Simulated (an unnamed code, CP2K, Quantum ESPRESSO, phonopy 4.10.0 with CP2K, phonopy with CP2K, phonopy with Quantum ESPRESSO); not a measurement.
# CeSnS3 (Pm-3m): zone-centre modes from displaced atoms, part 2 of 2

Aim: the zone-centre modes of CeSnS3 (Pm-3m) from the forces on displaced atoms, in more than one program.

Quantum ESPRESSO 7.5; DFT PBE, scalar-relativistic, plane waves, PseudoDojo norm-conserving, 4f in core pseudopotentials (first level; the others are named where they enter).

So far. Step 5 (From forces to phonons, Quantum ESPRESSO PBE (own cell)): The lowest optical mode at Γ is imaginary, 139i cm⁻¹. Step 6 (Displaced cells, CP2K GFN1-xTB): The largest force components lie between 0.13 and 0.20 eV/Å.

The structure was built from a prototype and need not be the compound's stable phase.

## 7. Force constants by phonopy, CP2K GFN1-xTB

Level of this step: GFN1-xTB tight binding, periodic (phonopy 4.10.0 with CP2K).

Input file phonons.py:

```python
import numpy as np
import phonopy

ph = phonopy.load('phonopy_disp.yaml', produce_fc=False, is_nac=False)
f = np.load('forces.npy')
ph.forces = f - f.mean(axis=1, keepdims=True)
ph.produce_force_constants()
ph.symmetrize_force_constants()
ph.run_qpoints([[0, 0, 0]])
print('THz', np.round(ph.qpoints.frequencies[0], 3))
ph.set_irreps([0, 0, 0], degeneracy_tolerance=0.05)
ph.show_irreps()
```

Command:

```console
python phonons.py
```

The log of the run:

```text
THz [-6.173 -6.173 -6.173 -4.764 -4.764 -4.764 -0.     0.     0.     2.674
  2.674  2.674  7.263  7.263  7.263]

-------------------------------
  Irreducible representations
-------------------------------
q-point: [0. 0. 0.]
Point group: m-3m
Point group at q-point: m-3m

Original rotation matrices:

     1         2         3         4         5         6
 --------  --------  --------  --------  --------  --------
  1  0  0  -1  0  0   0 -1  0   0  1  0  -1  0  0   1  0  0
  0  1  0   0 -1  0   1  0  0  -1  0  0   0 -1  0   0  1  0
  0  0  1   0  0 -1   0  0  1   0  0 -1   0  0  1   0  0 -1

     7         8         9        10        11        12
 --------  --------  --------  --------  --------  --------
  0  1  0   0 -1  0   1  0  0  -1  0  0   0 -1  0   0  1  0
 -1  0  0   1  0  0   0 -1  0   0  1  0  -1  0  0   1  0  0
  0  0  1   0  0 -1   0  0 -1   0  0  1   0  0 -1   0  0  1

    13        14        15        16        17        18
 --------  --------  --------  --------  --------  --------
 -1  0  0   1  0  0   0  1  0   0 -1  0   0  0  1   0  0 -1
  0  1  0   0 -1  0   1  0  0  -1  0  0   1  0  0  -1  0  0
  0  0 -1   0  0  1   0  0 -1   0  0  1   0  1  0   0 -1  0

    19        20        21        22        23        24
 --------  --------  --------  --------  --------  --------
  0  0  1   0  0 -1   0  0  1   0  0 -1   0  0  1   0  0 -1
  0 -1  0   0  1  0  -1  0  0   1  0  0   0  1  0   0 -1  0
  1  0  0  -1  0  0   0 -1  0   0  1  0  -1  0  0   1  0  0

    25        26        27        28        29        30
 --------  --------  --------  --------  --------  --------
  0  0 -1   0  0  1   0  0 -1   0  0  1   0  0 -1   0  0  1
  1  0  0  -1  0  0   0 -1  0   0  1  0  -1  0  0   1  0  0
  0 -1  0   0  1  0  -1  0  0   1  0  0   0  1  0   0 -1  0

    31        32        33        34        35        36
 --------  --------  --------  --------  --------  --------
  0  0 -1   0  0  1   0  1  0   0 -1  0   1  0  0  -1  0  0
[...]
37        38        39        40        41        42
 --------  --------  --------  --------  --------  --------
[...]
43        44        45        46        47        48
 --------  --------  --------  --------  --------  --------
[...]
Transformation matrix:

 1.000  0.000  0.000
 0.000  1.000  0.000
 0.000  0.000  1.000

Rotation matrices after transformation matrix:

     E         i        C4        S4       C4^2       sgh
 --------  --------  --------  --------  --------  --------
[...]
C4        S4       C4^2       sgh       C2        sgd
 --------  --------  --------  --------  --------  --------
[...]
C4^2       sgh       C2        sgd       C3        S6
 --------  --------  --------  --------  --------  --------
[...]
C2        sgd       C3        S6        C4        S4
 --------  --------  --------  --------  --------  --------
[...]
C3        S6        C2        sgd       C3        S6
 --------  --------  --------  --------  --------  --------
[...]
C4        S4        C3        S6        C4        S4
 --------  --------  --------  --------  --------  --------
[...]
0  1  0   0 -1  0   0  0  1   0  0 -1   0  0  1   0  0 -1
  1  0  0  -1  0  0   1  0  0  -1  0  0   0 -1  0   0  1  0

    C3        S6        C2        sgd       C3        S6
 --------  --------  --------  --------  --------  --------
  0 -1  0   0  1  0  -1  0  0   1  0  0   0 -1  0   0  1  0
  0  0  1   0  0 -1   0  0  1   0  0 -1   0  0 -1   0  0  1
 -1  0  0   1  0  0   0  1  0   0 -1  0   1  0  0  -1  0  0

    C2        sgd       C3        S6        C4        S4
 --------  --------  --------  --------  --------  --------
 -1  0  0   1  0  0   0  1  0   0 -1  0   1  0  0  -1  0  0
  0  0 -1   0  0  1   0  0 -1   0  0  1   0  0 -1   0  0  1
  0 -1  0   0  1  0  -1  0  0   1  0  0   0  1  0   0 -1  0

Character table:

  1 (  -6.173): T1u
    ( 3,   0.0) ( 3, 180.0) ( 1,   0.0) ( 1, 180.0) ( 1, 180.0) ( 1,   0.0)
    ( 1,   0.0) ( 1, 180.0) ( 1, 180.0) ( 1,   0.0) ( 1, 180.0) ( 1,   0.0)
    ( 1, 180.0) ( 1,   0.0) ( 1, 180.0) ( 1,   0.0) ( 0,   0.0) ( 0,   0.0)
    ( 1, 180.0) ( 1,   0.0) ( 0,   0.0) ( 0,   0.0) ( 1,   0.0) ( 1, 180.0)
    ( 0,   0.0) ( 0,   0.0) ( 1, 180.0) ( 1,   0.0) ( 0,   0.0) ( 0,   0.0)
    ( 1,   0.0) ( 1, 180.0) ( 0,   0.0) ( 0,   0.0) ( 1,   0.0) ( 1, 180.0)
    ( 0,   0.0) ( 0,   0.0) ( 1, 180.0) ( 1,   0.0) ( 0,   0.0) ( 0,   0.0)
    ( 1, 180.0) ( 1,   0.0) ( 0,   0.0) ( 0,   0.0) ( 1,   0.0) ( 1, 180.0)

  4 (  -4.764): T2u
    ( 3,   0.0) ( 3, 180.0) ( 1, 180.0) ( 1,   0.0) ( 1, 180.0) ( 1,   0.0)
    ( 1, 180.0) ( 1,   0.0) ( 1, 180.0) ( 1,   0.0) ( 1,   0.0) ( 1, 180.0)
    ( 1, 180.0) ( 1,   0.0) ( 1,   0.0) ( 1, 180.0) ( 0,   0.0) ( 0,   0.0)
    ( 1,   0.0) ( 1, 180.0) ( 0,   0.0) ( 0,   0.0) ( 1, 180.0) ( 1,   0.0)
    ( 0,   0.0) ( 0,   0.0) ( 1,   0.0) ( 1, 180.0) ( 0,   0.0) ( 0,   0.0)
    ( 1, 180.0) ( 1,   0.0) ( 0,   0.0) ( 0,   0.0) ( 1, 180.0) ( 1,   0.0)
    ( 0,   0.0) ( 0,   0.0) ( 1,   0.0) ( 1, 180.0) ( 0,   0.0) ( 0,   0.0)
    ( 1,   0.0) ( 1, 180.0) ( 0,   0.0) ( 0,   0.0) ( 1, 180.0) ( 1,   0.0)

  7 (  -0.000): T1u
[...]
10 (   2.674): T1u
[...]
13 (   7.263): T1u
    ( 3,   0.0) ( 3, 180.0) ( 1,   0.0) ( 1, 180.0) ( 1, 180.0) ( 1,   0.0)
    ( 1,   0.0) ( 1, 180.0) ( 1, 180.0) ( 1,   0.0) ( 1, 180.0) ( 1,   0.0)
    ( 1, 180.0) ( 1,   0.0) ( 1, 180.0) ( 1,   0.0) ( 0,   0.0) ( 0,   0.0)
    ( 1, 180.0) ( 1,   0.0) ( 0,   0.0) ( 0,   0.0) ( 1,   0.0) ( 1, 180.0)
    ( 0,   0.0) ( 0,   0.0) ( 1, 180.0) ( 1,   0.0) ( 0,   0.0) ( 0,   0.0)
    ( 1,   0.0) ( 1, 180.0) ( 0,   0.0) ( 0,   0.0) ( 1,   0.0) ( 1, 180.0)
    ( 0,   0.0) ( 0,   0.0) ( 1, 180.0) ( 1,   0.0) ( 0,   0.0) ( 0,   0.0)
    ( 1, 180.0) ( 1,   0.0) ( 0,   0.0) ( 0,   0.0) ( 1,   0.0) ( 1, 180.0)
```

Worked out from the results:

```yaml
highest_optical_zone_centre_mode_no_lo_to_term: 242.3 cm⁻¹
lowest_optical_zone_centre_mode: -205.9 cm⁻¹
```

No LO-TO term; unit eigenvectors of the mass-weighted matrix. Modes at Γ, with each element's share of the kinetic energy (negative means imaginary):

| mode | frequency (cm⁻¹) | symmetry | Sn % | Ce % | S % |
| --- | --- | --- | --- | --- | --- |
| 1 | -205.9 | T1u | 40 | 0 | 59 |
| 2 | -205.9 | T1u | 40 | 0 | 59 |
| 3 | -205.9 | T1u | 40 | 0 | 59 |
| 4 | -158.9 | T2u | 0 | 0 | 100 |
| 5 | -158.9 | T2u | 0 | 0 | 100 |
| 6 | -158.9 | T2u | 0 | 0 | 100 |
| 7 | 0.0 | T1u | 33 | 39 | 27 |
| 8 | 0.0 | T1u | 33 | 39 | 27 |
| 9 | 0.0 | T1u | 33 | 39 | 27 |
| 10 | 89.2 | T1u | 26 | 50 | 24 |
| 11 | 89.2 | T1u | 26 | 50 | 24 |
| 12 | 89.2 | T1u | 26 | 50 | 24 |
| 13 | 242.3 | T1u | 0 | 11 | 89 |
| 14 | 242.3 | T1u | 0 | 11 | 89 |
| 15 | 242.3 | T1u | 0 | 11 | 89 |

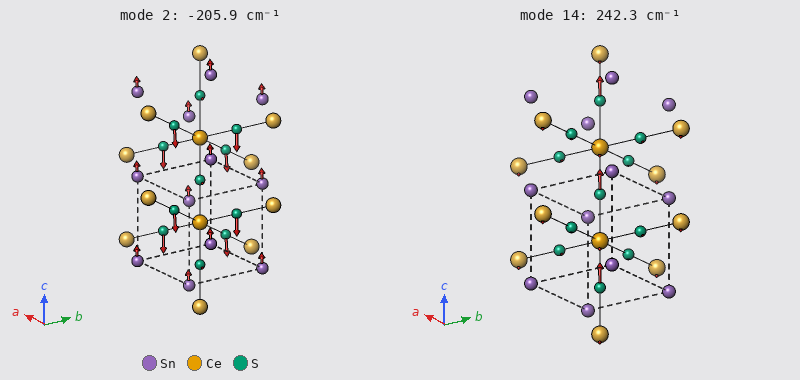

Displacement patterns of modes 2 and 14 at Γ; arrows are exaggerated. 1×1×2 cells are drawn. Some periodic images of atoms are drawn too.

The highest optical mode goes from 334 cm⁻¹ in the first level to 242 cm⁻¹ in the same cell, which was relaxed with PBE and not with GFN1-xTB.

## 8. The two compared: Quantum ESPRESSO PBE PseudoDojo 64 (own cell) and CP2K GFN1-xTB

Both runs label their modes, so like is set beside like.

Numbers from this step:

* root-mean-square difference: 81.43 cm⁻¹
* largest difference: 112.2 cm⁻¹

Optical modes, paired by symmetry label. Frequencies side by side, by row:

| q (reciprocal lattice) | mode | Quantum ESPRESSO PBE PseudoDojo 64 (own cell) (cm⁻¹) | CP2K GFN1-xTB (cm⁻¹) |
| --- | --- | --- | --- |
| 0 0 0 | 1 | -139.3 | -205.9 |
| 0 0 0 | 2 | -139.3 | -205.9 |
| 0 0 0 | 3 | -139.3 | -205.9 |
| 0 0 0 | 4 | -127 | -158.9 |
| 0 0 0 | 5 | -127 | -158.9 |
| 0 0 0 | 6 | -127 | -158.9 |
| 0 0 0 | 7 | -23 | 89.19 |
| 0 0 0 | 8 | -23 | 89.19 |
| 0 0 0 | 9 | -23 | 89.19 |
| 0 0 0 | 13 | 334.4 | 242.3 |
| 0 0 0 | 14 | 334.4 | 242.3 |
| 0 0 0 | 15 | 334.4 | 242.3 |

The largest difference on the solved modes is 112.2 cm⁻¹, 34 % of the first level's highest frequency, on a mode that goes from 23i to 89 cm⁻¹.

## 9. All levels side by side

Results are set side by side.

Optical modes at the zone centre, no LO-TO term. Levels:

| level | volume (Å³/atom) | highest (cm⁻¹) | median (cm⁻¹) | lowest optical (cm⁻¹) | imaginary modes |
| --- | --- | --- | --- | --- | --- |
| Quantum ESPRESSO PBE PseudoDojo 64 (own cell) | 33.03 | 334.4 | -75 | -139.3 | 9 |
| CP2K GFN1-xTB | 33.03 | 242.3 | -34.9 | -205.9 | 6 |

The highest mode spans 242.3 to 334.4 cm⁻¹ over the rows.

## 10. Summary of results

```
space group after relaxation                                                   : Pm-3m
highest and lowest optical mode, Quantum ESPRESSO PBE PseudoDojo 64 (own cell) : 334 and -139 cm⁻¹
highest and lowest optical mode, CP2K GFN1-xTB                                 : 242 and -206 cm⁻¹
highest optical zone-centre mode (no LO-TO term) (first level)                 : 334.4 cm⁻¹
```

With Quantum ESPRESSO PBE the optical modes of CeSnS3 at the zone centre run from 139i to 334 cm⁻¹, so the structure is a saddle point at this level. In the first level's cell, CP2K GFN1-xTB misses Quantum ESPRESSO PBE PseudoDojo 64 by 24 % of its highest frequency (root mean square). Imaginary modes count as negative numbers here; near zero a small change of the force constants moves a frequency far, so these shares overstate differences in soft modes and another measure could rank the levels otherwise. Every level has imaginary modes at the zone centre, so this structure is a saddle point. Fitted and semiempirical models are trusted only near the systems that they were fitted to. These are harmonic frequencies at zero temperature: anharmonic shifts and linewidths and thermal expansion are left out. Spin-orbit coupling is left out, which can matter for the heavy elements here. In a metal the frequencies hang on the k mesh and the smearing, most of all near Kohn anomalies. The 4f electrons are frozen in the core as for a trivalent ion, so their moments and any magnetic order are left out. The structure is a hypothetical one, built on a prototype. The electrons are smeared by 0.0999611 eV in the forces, which acts like an electron temperature; in a metal or semimetal, modes can move by several per cent with it and with the k mesh.

Wall times in the study that this comes from, which may hold more runs than are used here (CeSnS3, 5 atoms), all on 4 threads of Arm Neoverse V1, shared host:

| program | run | level | k-mesh | cutoff | supercell | wall time |
| --- | --- | --- | --- | --- | --- | --- |
| unnamed code | SCF | PBE | 4×4×4 | 979.6 eV | – | 4.1 s |

[Host names and launcher messages were left out of these logs when they were recorded.]

[Logs are printed without paths, hosts, clocks, repeated set-up lines and the standing remarks that a program may print on its own settings, such as how far it seeks lower states.]

[Hosts, paths, dates, database ids (printed as entryN), source tags and the programs' standing remarks are cut or masked in the printed files.]
